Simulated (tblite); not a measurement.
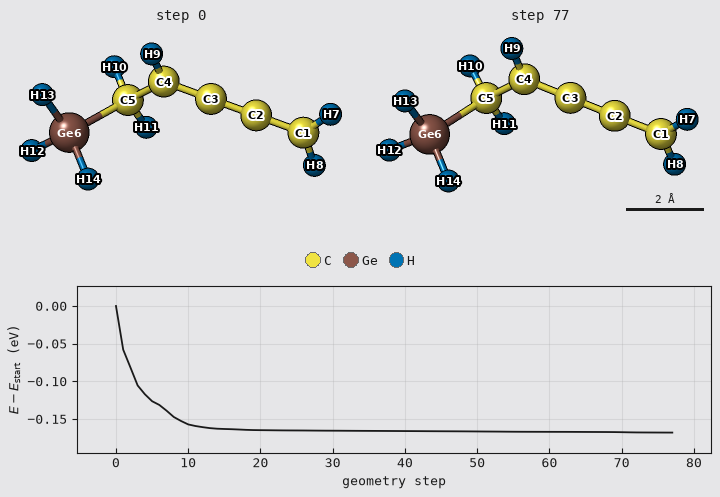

First and last geometry of a relaxation of C5H8Ge, with the history of the run. The picture is a ball-and-stick view, seen at a tilt.

These are results of GFN2-xTB geometry optimisation, gas phase (tblite 0.8.0), not measurements. 

### Read the history and describe the run.

It converged. The largest move after the best rigid fit is that of H9, 0.24 Å. Largest moves by element: H 0.24 Å, C 0.14 Å, Ge 0.07 Å. Among the contacts that change: Ge6–H14 1.553 → 1.493 Å, Ge6–H12 1.551 → 1.498 Å, Ge6–H13 1.541 → 1.497 Å, C5–Ge6 1.947 → 1.987 Å. Among the angles between lasting bonds that change: C5–C4–H9 120.5° → 116.3°, C3–C4–C5 120.1° → 124.2°, H7–C1–H8 120.5° → 117.0°. The energy falls by 0.168 eV in 77 geometry steps. Cost: 1.2 s on 1 thread of Intel(R) Xeon(R) Processor @ 2.50GHz (shared host).
